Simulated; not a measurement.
# Bands, cutoff and cost in G0W0 for MoS2/WS2 (heterobilayer)

Aim: see how the G0W0 gap of MoS2/WS2 (heterobilayer) on PBEsol moves with empty bands and screening cutoff, and what each rung costs.

Method: G0W0 on PBEsol, plane waves, PAW.

## (1) The structure

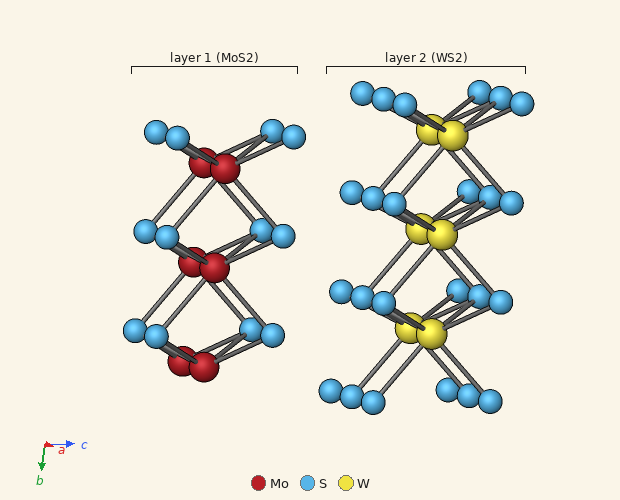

Start, viewed from the side, with the c axis across the page; molybdenum red, sulfur blue, tungsten yellow. 2×3×1 cells are drawn. Bonds to atoms that aren't drawn are left out. Some periodic images of atoms are drawn too.

The cell holds 6 atoms: 1 Mo, 4 S and 1 W. Cell: a = 3.119 Å, b = 3.119 Å, c = 41.100 Å, α = 90.0°, β = 90.0°, γ = 120.0°. Regions: layer 1 (MoS2), 3 atoms (1 Mo and 2 S); layer 2 (WS2), 3 atoms (1 W and 2 S). Vacuum lies along c.

The structure was relaxed with PBEsol-D3(BJ). The runs that relaxed it are not among those shown. Spin-orbit coupling is left out unless a step names it. The default PAW set here is soft_2. Its files were made with PBE. The Coulomb interaction is cut off across the vacuum.

## (2) 277 empty bands, screening to 50 eV

Now the one-shot GW correction: screening in the RPA, then the self-energy of the levels asked for.

Input file input.yaml:

```yaml
crystal:
  lattice:
    - [3.1189453554, 0.0, 0.0]
    - [-1.5594726777, 2.7010859108, 0.0]
    - [0.0, 0.0, 41.1]
  atoms:
    - { symbol: Mo, position: [0.3333333333, 0.6666666667, 0.4289280435] }
    - { symbol: S, position: [0.6666666667, 0.3333333333, 0.4668420277] }
    - { symbol: S, position: [0.6666666667, 0.3333333333, 0.3908931614] }
    - { symbol: W, position: [0.6666666667, 0.3333333333, 0.5708338838] }
    - { symbol: S, position: [0.0, 0.0, 0.6091068386] }
    - { symbol: S, position: [0.0, 0.0, 0.5325908099] }
  periodic: [true, true, false]
kpoints:
  mp_grid: { grid: [9, 9, 1] }
hamiltonian:
  xc: pbesol
scf:
  occupations: { method: fixed }
gw:
  n_empty_bands: 277
  ecut_chi: 50
  qp_bands: [v2, c2]
  qp_kpoints: band_edges
  screening: { model: contour_deformation }
```

On the command line:

```bash
> dft run input.yaml --threads 3 --pin off --max-ram 92160MiB --backend cuda --events-out ev --progress --plain --runs-dir out --devices 1 --max-vram 13GiB  # rebuilt from the run's record
```

Numbers of over 12 decimals in the logs are rounded to 6 here.

What it wrote:

```text
GPUs: using 1 of 1 available (devices: 1).
Engine: dft, x86_64-unknown-linux-gnu
Pseudopotentials: kind: paw
Pseudopotential: Mo, paw, valence charge 14, recommended cutoff 420 eV (normal), Mo.paw
Pseudopotential: S, paw, valence charge 6, recommended cutoff 420 eV (normal), S.paw
Pseudopotential: W, paw, valence charge 14, recommended cutoff 420 eV (normal), W.paw
Functional definition: PBEsol
  exchange = pbesol_x
  correlation = pbesol_c
device memory: the entry about to start is reckoned to put 2.4 GiB on a device that reports 55.0 GiB free (of which the cap on the GPU budget leaves the run 13.0 GiB)
GPU FFT provider: cuFFT
GPU libraries: cuBLAS 13.8.2, cuFFT 12.4.0, cuSOLVER 12.3.4
Crystal: 6 atoms, lattice volume = 346.249 Å³
Basis set: ecut = 420 eV, 6713 PW (Γ)
Bands: 32, of which v1, the nominal top of the filled ones, is band 26 counted from 1 (25 counted from 0)
Symmetry: 6 space group operations
Space group: P3m1 (ITA 156), of the structure as read, at distance tolerance 7.0e-5 Å
k-points: 12 of 81 (time reversal used)
Non-local potential: Mo, projectors of the file, l = 0: 3, l = 1: 2, l = 2: 2, l = 3: 1
Non-local potential: S, projectors of the file, l = 0: 2, l = 1: 2, l = 2: 2
Non-local potential: W, projectors of the file, l = 0: 3, l = 1: 2, l = 2: 2, l = 3: 1
PAW form: soft (Blöchl's): semilocal exchange-correlation on the pseudo side does not see the compensation charge
PAW frozen core: Mo, regenerated for the run's functional, and the local potential with it (the file was generated under x = pbe(κ = 0.804, μ = 0.219515), c = pbe(β = 0.066725))
PAW frozen core: S, regenerated for the run's functional, and the local potential with it (the file was generated under x = pbe(κ = 0.804, μ = 0.219515), c = pbe(β = 0.066725))
PAW frozen core: W, regenerated for the run's functional, and the local potential with it (the file was generated under x = pbe(κ = 0.804, μ = 0.219515), c = pbe(β = 0.066725))
PAW one-centre angular grid: Mo, 590 points (default); XC on 64 Gauss nodes
PAW one-centre angular grid: S, 110 points (default); XC on 64 Gauss nodes
PAW one-centre angular grid: W, 590 points (default); XC on 64 Gauss nodes
Initial density: superposition of atomic densities (neutral atoms: chi_scale 0, normalization atom), corrected by the library's trained network
Initial wavefunctions: pseudopotential atomic-orbital guess
GPU buffer pool allocated for 165888 grid points (all kernels)
GPU transforms: local potential and band sums: pruned to the plane-wave sphere, on 24×24×288
Functional: x = pbesol(κ = 0.804, μ = 0.123457), c = pbesol(β = 0.046)
SCF iter   1: F=—  HF=-18699.170293 eV  |F-HF|=—  |Δ(HF+E_count)|=         —  Δρ=4.43e-3  dr2=1.29e-1  ethr=1.77e-3  ⟨swp⟩=7.3  Hψ=2364  notcnv=0  defer=44
preconditioner: auto → Resta (q_TF=auto, 1.989 Å⁻¹)  ε∞=3.1  [insulator: Δε(μ)=1.150 eV  Ē_g=8.223 eV  n_scr=26 (ndim 8)  ℏωp=12.0 eV  f_vac=0.693  ε∞_Penn≈3.1  vacuum switching on, ρ_ref=4.9e-3 e/Å³]
SCF iter   2: F=—  HF=-18699.172321 eV  |F-HF|=—  |Δ(HF+E_count)|=   2.03e-3  Δρ=2.64e-3  dr2=8.21e-2  ethr=2.48e-4  ⟨swp⟩=4.8  Hψ=1013  notcnv=0  defer=48
SCF iter   3: F=—  HF=-18699.164764 eV  |F-HF|=—  |Δ(HF+E_count)|=   7.56e-3  Δρ=1.45e-3  dr2=4.51e-3  ethr=1.58e-4  ⟨swp⟩=3.1  Hψ=555  notcnv=0  defer=48
SCF iter   4: F=—  HF=-18699.167288 eV  |F-HF|=—  |Δ(HF+E_count)|=   2.52e-3  Δρ=7.23e-4  dr2=3.46e-3  ethr=8.68e-6  ⟨swp⟩=3.7  Hψ=915  notcnv=0  defer=48
SCF iter   5: F=—  HF=-18699.167460 eV  |F-HF|=—  |Δ(HF+E_count)|=   1.72e-4  Δρ=1.74e-4  dr2=2.41e-4  ethr=6.65e-6  ⟨swp⟩=2.8  Hψ=645  notcnv=0  defer=48
SCF iter   6: F=—  HF=-18699.167498 eV  |F-HF|=—  |Δ(HF+E_count)|=   3.74e-5  Δρ=9.08e-5  dr2=7.46e-5  ethr=4.63e-7  ⟨swp⟩=3.1  Hψ=920  notcnv=0  defer=48
SCF iter   7: F=—  HF=-18699.167501 eV  |F-HF|=—  |Δ(HF+E_count)|=   3.25e-6  Δρ=3.92e-5  dr2=1.62e-5  ethr=1.43e-7  ⟨swp⟩=2.9  Hψ=649  notcnv=0  defer=47
SCF iter   8: F=—  HF=-18699.167502 eV  |F-HF|=—  |Δ(HF+E_count)|=   1.32e-6  Δρ=2.04e-5  dr2=3.28e-6  ethr=3.12e-8  ⟨swp⟩=2.9  Hψ=734  notcnv=0  defer=47
SCF iter   9: F=—  HF=-18699.167502 eV  |F-HF|=—  |Δ(HF+E_count)|=   1.06e-8  Δρ=1.02e-5  dr2=5.64e-7  ethr=6.30e-9  ⟨swp⟩=2.8  Hψ=670  notcnv=0  defer=47
SCF iter  10: F=—  HF=-18699.167502 eV  |F-HF|=—  |Δ(HF+E_count)|=   1.30e-7  Δρ=4.21e-6  dr2=1.14e-7  ethr=1.08e-9  ⟨swp⟩=3.2  Hψ=815  notcnv=0  defer=47
SCF iter  11: F=-18699.167502 eV  HF=-18699.167502 eV  |F-HF|=8.88e-10  |Δ(HF+E_count)|=   1.97e-8  Δρ=8.99e-7  dr2=4.09e-9  ethr=1.92e-10  ⟨swp⟩=14.8  Hψ=2111  notcnv=0
SCF 1 converged in 11 iterations: F = -18699.167502 eV  dr2 = 4.09e-9
  greatest PAW one-centre occupation: 1.000 electrons in one spin orbital (limit 2), on the W atom at site 3 (counted from 0), in its partial waves of l = 0
device memory: the entry about to start is reckoned to put 2.6 GiB (of the 2.8 GiB reckoned in all, the device holds 0.2 GiB already) on a device that reports 54.8 GiB free (of which the cap on the GPU budget leaves the run 12.8 GiB)
NSCF: frozen V_eff on 12 k-points, pencils in batches of 32, up to order 128
the band table was solved once the SCF had ended and its energy, with any forces and stress, was formed, with the checks that follow a solve (2267 applications of the Hamiltonian). They found nothing against the state; the energy, forces and stress were not computed again (output.eigenvalues in the input reference)
device memory: the entry about to start is reckoned to put 5.9 GiB on a device that reports 55.1 GiB free (of which the cap on the GPU budget leaves the run 13.0 GiB)
NSCF: frozen V_eff on 12 k-points
G₀W₀ screening: q 1/12
[... further progress lines ...]
device memory: the entry about to start is reckoned to put 1.2 GiB on a device that reports 58.1 GiB free (of which the cap on the GPU budget leaves the run 13.0 GiB)
NSCF: frozen V_eff on 1 k-points
SCF converged after 11 iterations
Free energy (F): -18699.167502 eV
Harris-Foulkes:  -18699.167502 eV  (|F-HF|=8.88e-10)
Internal energy: -18699.167502 eV  (E = F + TS)
E sigma→0 (E₀):  -18699.167502 eV
Fermi energy:    -5.174592 eV
--- Per-component energies (eV) ---
  E_band       = -1200.942491
  E_kinetic    = 1326.851656
  E_local      = -196269.778841  (includes V_loc(G=0)·N_el)
  E_nonlocal   = 261.995595
  E_hartree    = 97296.935649
  E_xc         = -835.868504
  E_vxc        = -821.503219  (∫ρ·V_xc dr)
  E_paw        = -13916.625802  (= ΣΔE_a)
  E_vpaw       = -292.363544  (= ΣTr[D̂ρ^β])
  E_aug_tail   = -0.000033  (compensation charges beyond the density's cutoff)
  E_ewald      = 93436.643889
  E_core_change = 0.678889  (= ΣΔE_core)
  E_smearing   = -0.000000  (= −TS)
  E_closure    = -0.000000  (closes the sum)
  Σ components = -18699.167502   (vs F -18699.167502, Δ=0.00e0)
--- Band table (eV; the first three rows and the last of 12) ---
  k-point 0: bands = [... 22 lower, -7.3006, -7.2284, -6.2357, -5.1746, -2.9838, -2.9838, -2.7541, -2.7541, ... 2 higher]
  k-point 1: bands = [... 22 lower, -7.2531, -6.7840, -6.2617, -5.5381, -3.1721, -3.1301, -2.9760, -2.9697, ... 2 higher]
  k-point 2: bands = [... 22 lower, -7.5384, -6.9659, -6.6261, -6.4331, -3.7623, -3.3519, -3.3048, -3.0566, ... 2 higher]
  k-point 11: bands = [... 22 lower, -8.3161, -8.0384, -5.8546, -5.8077, -3.9928, -3.7458, -2.9011, -2.6450, ... 2 higher]
--- G₀W₀: contour deformation, 7 samples at zero and on the imaginary axis and 2 off it, 81 q-points, 277 empty bands' worth ---
  eigenvalues of the whole cell's RPA ε∞ on this k-mesh (on a slab, of 1 + 4πα/V) = 1.2455, 5.0584, 5.0584; static W/v taken at q = 0 is 0.372897
  gw.qp_kpoints: band_edges: 10 of 12 stored k-points solved, in 1 pass; an edge of the gap read off the rows below is read off those points alone
    valence top: of the k-points left out ik 8 came nearest to being solved in a further pass, in band 25 (counted from 1, as in the quasiparticle table): it holds the edge there only if its correction is more favourable than any solved in that band by at least 1.094 eV; those differ by 0.288 eV
    conduction bottom: of the k-points left out ik 8 came nearest to being solved in a further pass, in band 27 (counted from 1, as in the quasiparticle table): it holds the edge there only if its correction is more favourable than any solved in that band by at least 0.546 eV; those differ by 0.221 eV
    ik  band        ε_KS         Σx   Σc(E_QP)       V_xc       Z   E_QP_lin       E_QP  E_QP is
     0    25     -6.2357   -18.4546     1.2817   -17.3243  0.7426    -6.0847    -6.0843  root
     0    26     -5.1746   -19.3021     0.9416   -18.6222  0.7525    -4.9138    -4.9129  root
     0    27     -2.9838   -13.7283    -3.7408   -18.4013  0.7437    -2.0292    -2.0515  root
     0    28     -2.9838   -13.7283    -3.7408   -18.4013  0.7437    -2.0292    -2.0515  root
     1    25     -6.2617   -18.7181     1.3259   -17.5571  0.7424    -6.0973    -6.0968  root
     1    26     -5.5381   -19.2861     1.1231   -18.4053  0.7507    -5.2966    -5.2958  root
     1    27     -3.1721   -13.5141    -3.6928   -18.0758  0.7395    -2.2822    -2.3032  root
     1    28     -3.1301   -13.7785    -3.8058   -18.5090  0.7459    -2.1833    -2.2053  root
     2    25     -6.6261   -19.0677     1.4990   -17.7269  0.7419    -6.4685    -6.4679  root
     2    26     -6.4331   -19.2532     1.4609   -18.0231  0.7401    -6.2031    -6.2022  root
     2    27     -3.7623   -13.3754    -3.5400   -17.7339  0.7503    -2.9288    -2.9438  root
     2    28     -3.3519   -14.3803    -3.6191   -18.9075  0.7379    -2.4218    -2.4437  root
     3    25     -7.1126   -19.6296     2.2341   -17.5196  0.7373    -6.9889    -6.9886  root
     3    26     -6.8845   -18.9565     1.6392   -17.5255  0.7341    -6.6772    -6.6764  root
     3    27     -3.5487   -14.1010    -3.8470   -18.8451  0.7424    -2.6309    -2.6516  root
     3    28     -3.5160   -15.3958    -3.8541   -20.2619  0.7337    -2.4760    -2.5039  root
     5    25     -6.4402   -19.1460     1.4555   -17.8717  0.7407    -6.2595    -6.2591  root
     5    26     -6.1647   -19.3142     1.4064   -18.1263  0.7453    -5.9469    -5.9461  root
     5    27     -3.7203   -13.3317    -3.4551   -17.5907  0.7512    -2.9024    -2.9164  root
     5    28     -3.4434   -13.7049    -3.6171   -18.2026  0.7448    -2.5437    -2.5629  root
     6    25     -6.7679   -19.4884     1.6484   -17.9929  0.7428    -6.6155    -6.6150  root
     6    26     -6.7189   -19.7259     1.5996   -18.3976  0.7326    -6.4493    -6.4476  root
     6    27     -3.9893   -13.5551    -3.4351   -17.8097  0.7531    -3.1559    -3.1698  root
     6    28     -3.6096   -14.0655    -3.6612   -18.6219  0.7470    -2.6958    -2.7145  root
[...]
10    25     -6.2060   -18.8355     1.0913   -17.9287  0.7524    -6.0220    -6.0215  root
    10    26     -6.1478   -19.2203     1.0475   -18.4923  0.7416    -5.8299    -5.8283  root
    10    27     -3.6684   -15.8363    -3.6745   -20.5105  0.7356    -2.6428    -2.6687  root
    10    28     -3.2823   -15.5299    -3.6456   -20.0678  0.7501    -2.3708    -2.3899  root
    11    25     -5.8546   -19.2863     0.7281   -18.9466  0.7415    -5.4682    -5.4662  root
    11    26     -5.8077   -18.8226     0.7765   -18.2474  0.7570    -5.6069    -5.6064  root
    11    27     -3.9928   -16.1786    -3.4635   -20.6675  0.7392    -2.9430    -2.9675  root
    11    28     -3.7458   -15.8539    -3.3794   -20.1370  0.7583    -2.8261    -2.8421  root
```

Elapsed: 32 s, on 1 × NVIDIA H100 80GB HBM3 (shared by 6 runs) with 3 threads of AMD EPYC 7R13 (Zen 3), shared host; peak memory 1.8 GiB.

Reading the cycles: dr2 is the Hartree energy of the density residual (eV), the measure of convergence; HF is the Harris–Foulkes estimate of the energy, which meets the free energy F at convergence.

Numbers from this step:

| Quantity | Value |
| --- | --- |
| bands summed | 303 |
| plane waves in the screening matrix | 269 |
| q-points in the mesh | 81 |
| G0W0 gap on the mesh | 1.743 eV |
| k of the valence top | 0, 0, 0 |
| k of the conduction bottom | 0.1111, 0.2222, 0 |
| starting gap on the mesh | 1.182 eV |
| Z at the valence top | 0.7525 |
| Z at the conduction bottom | 0.7531 |
| least direct G0W0 gap on the computed points | 2.499 eV |

The gap on the mesh goes from 1.18 eV to 1.74 eV, a correction of +0.56 eV. Between the two edge states, bare exchange in place of the xc potential would open the gap by 4.93 eV, and correlation takes back 4.38 eV.

## (3) 671 empty bands, screening to 90 eV

Another rung: the empty bands reach about as high as the screening cutoff, so the two stay in balance.

input.yaml: that of step 2 with these lines changed.

```diff
@@ -19,5 +19,6 @@
   occupations: { method: fixed }
+  convergence: { dr2_threshold: 1.0e-10 }
 gw:
-  n_empty_bands: 277
-  ecut_chi: 50
+  n_empty_bands: 671
+  ecut_chi: 90.0
   qp_bands: [v2, c2]
```

What it wrote:

```text
GPUs: using 1 of 1 available (devices: 1).
[...]
GPU FFT provider: cuFFT
GPU libraries: cuBLAS 13.8.2, cuFFT 12.4.0, cuSOLVER 12.3.4
Crystal: 6 atoms, lattice volume = 346.249 Å³
Basis set: ecut = 420 eV, 6713 PW (Γ)
Bands: 32, of which v1, the nominal top of the filled ones, is band 26 counted from 1 (25 counted from 0)
[... 1 set-up line as in the run before ...]
[...]
k-points: 12 of 81 (time reversal used)
[...]
GPU buffer pool allocated for 165888 grid points (all kernels)
[...]
SCF iter   1: F=—  HF=-18699.170293 eV  |F-HF|=—  |Δ(HF+E_count)|=         —  Δρ=4.43e-3  dr2=1.29e-1  ethr=1.77e-3  ⟨swp⟩=7.3  Hψ=2364  notcnv=0  defer=44
[...]
SCF iter  14: F=-18699.167502 eV  HF=-18699.167502 eV  |F-HF|=4.37e-11  |Δ(HF+E_count)|=  2.18e-11  Δρ=3.88e-8  dr2=1.16e-11  ethr=1.00e-12  ⟨swp⟩=12.8  Hψ=1977  notcnv=0
SCF 1 converged in 14 iterations: F = -18699.167502 eV  dr2 = 1.16e-11
[...]
NSCF: frozen V_eff on 12 k-points, pencils in batches of 32, up to order 128
[...]
NSCF: frozen V_eff on 12 k-points
G₀W₀ screening: q 1/12
[... further progress lines ...]
[...]
SCF converged after 14 iterations
Free energy (F): -18699.167502 eV
[...]
Internal energy: -18699.167502 eV  (E = F + TS)
E sigma→0 (E₀):  -18699.167502 eV
Fermi energy:    -5.174414 eV
[...]
--- Band table (eV; the first three rows and the last of 12) ---
  k-point 0: bands = [... 22 lower, -7.3005, -7.2283, -6.2355, -5.1744, -2.9836, -2.9836, -2.7539, -2.7539, ... 2 higher]
  k-point 1: bands = [... 22 lower, -7.2529, -6.7838, -6.2615, -5.5379, -3.1720, -3.1299, -2.9759, -2.9695, ... 2 higher]
  k-point 2: bands = [... 22 lower, -7.5383, -6.9657, -6.6259, -6.4329, -3.7621, -3.3517, -3.3047, -3.0564, ... 2 higher]
  k-point 11: bands = [... 22 lower, -8.3159, -8.0383, -5.8545, -5.8075, -3.9927, -3.7456, -2.9010, -2.6448, ... 2 higher]
[...]
0    25     -6.2355   -18.4546     1.0137   -17.3243  0.7368    -6.3524    -6.3521  root
     0    26     -5.1744   -19.3021     0.6109   -18.6222  0.7454    -5.2436    -5.2435  root
     0    27     -2.9836   -13.7282    -4.0507   -18.4013  0.7371    -2.3522    -2.3613  root
     0    28     -2.9836   -13.7282    -4.0507   -18.4013  0.7371    -2.3522    -2.3613  root
     1    25     -6.2615   -18.7181     1.0505   -17.5571  0.7365    -6.3723    -6.3720  root
     1    26     -5.5379   -19.2861     0.8008   -18.4052  0.7438    -5.6180    -5.6179  root
     1    27     -3.1720   -13.5141    -3.9887   -18.0758  0.7328    -2.5908    -2.5990  root
     1    28     -3.1299   -13.7785    -4.1056   -18.5090  0.7395    -2.4958    -2.5050  root
[...]
11    25     -5.8545   -19.2863     0.4333   -18.9466  0.7356    -5.7609    -5.7608  root
    11    26     -5.8075   -18.8226     0.4830   -18.2474  0.7515    -5.8998    -5.8996  root
    11    27     -3.9927   -16.1786    -3.7719   -20.6675  0.7321    -3.2652    -3.2758  root
    11    28     -3.7456   -15.8539    -3.6985   -20.1369  0.7517    -3.1549    -3.1611  root
```

Run time: 80 s. Hardware: 1 × NVIDIA H100 80GB HBM3 (shared by 6 runs) with 3 threads; peak memory 3.2 GiB; 2.2 min of CPU time.

This step gave:

| Quantity | Value |
| --- | --- |
| bands summed | 697 |
| plane waves in the screening matrix | 717 |
| q-points in the mesh | 81 |
| G0W0 gap on the mesh | 1.803 eV |
| k of the valence top | 0, 0, 0 |
| k of the conduction bottom | 0.1111, 0.2222, 0 |
| starting gap on the mesh | 1.182 eV |
| Z at the valence top | 0.7454 |
| Z at the conduction bottom | 0.7471 |
| least direct G0W0 gap on the computed points | 2.485 eV |

Against the run with 9×9×1 mesh, 277 empty bands, screening to 50 eV, the gap moves by +0.06 eV.

## (4) Convergence and cost

Times are wall times on 1 × NVIDIA H100 80GB HBM3 (shared by 6 runs) with 3 threads of AMD EPYC 7R13 (Zen 3), shared host, good to a factor of about two.

```
 mesh        files            frequency  bands summed  cutoff (eV)  start (eV)  G0W0 (eV)  time  host memory (GiB)
9×9×1  default PAW  contour deformation           303           50       1.182      1.743  32 s                1.8
9×9×1  default PAW  contour deformation           697           90       1.182      1.803  80 s                3.2
```

The parts of the quasiparticle energy at the two band edges (eV; QP = start + Σx + Σc − Vxc):

| run | edge | start | Σx | Σc | Vxc | Z | QP |
| --- | --- | --- | --- | --- | --- | --- | --- |
| 303 bands | valence top | -5.17 | -19.30 | 0.94 | -18.62 | 0.75 | -4.91 |
| 303 bands | conduction bottom | -3.99 | -13.56 | -3.44 | -17.81 | 0.75 | -3.17 |
| 697 bands | valence top | -5.17 | -19.30 | 0.61 | -18.62 | 0.75 | -5.24 |
| 697 bands | conduction bottom | -3.99 | -13.56 | -3.71 | -17.81 | 0.75 | -3.44 |

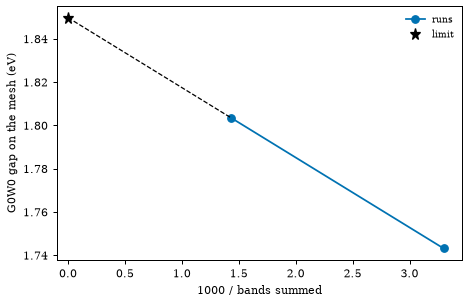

The gap against one over the number of bands; the dashed line carries the two highest rungs to the limit.

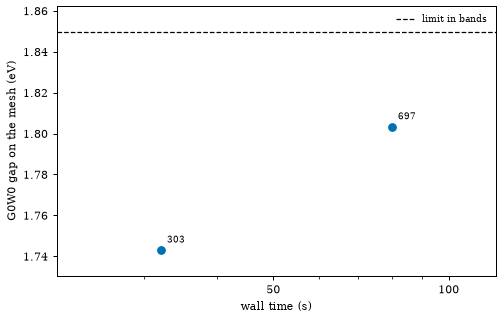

Result against wall time.

## (5) Results

| Property | Result |
| --- | --- |
| 303 bands, 50 eV | 1.743 eV |
| 697 bands, 90 eV | 1.803 eV |
| estimated limit in bands and cutoff | 1.85 eV |
| mesh and start | 9×9×1, PBEsol |

What this shows: A line in one over the bands through the two rungs gives 1.85 eV, +0.05 eV from the top rung; with two points alone it is an unchecked estimate. The rungs stand 0.11 eV (303 bands) and 0.05 eV (697 bands) from it. From 303 to 697 bands the gap moves by +0.06 eV while the time grows 2.5-fold. Σc changes by −0.33 eV at the valence top and −0.27 eV at the conduction bottom, so the levels themselves move more than the gap between them. The 9×9×1 mesh misses a band edge: over a band path and its finer mesh (run apart) the PBEsol gap is 1.11 eV, so the G0W0 gap over the zone may lie about 0.08 eV below its value on the mesh. The mesh in the plane is coarse for a sheet; gap and any exciton binding can still move on denser ones. The many-body steps are scalar-relativistic: spin-orbit coupling is not in them.

[Paths, hosts, dates, memory and timing lines, banners, echoed tables and standing remarks are left out of the program output.]

[Logs are printed without paths, hosts, clocks, repeated set-up lines and the standing remarks that a program may print on its own settings, such as how far it seeks lower states.]

[Runs of the session that timed out or met a known fault of the program may be left out.]

[Cells called generated may have been cut or substituted from an entry of the Crystallography Open Database or the Materials Project.]

[Hosts, paths, dates, database ids (printed as entryN), source tags and the programs' standing remarks are cut or masked in the printed files.]
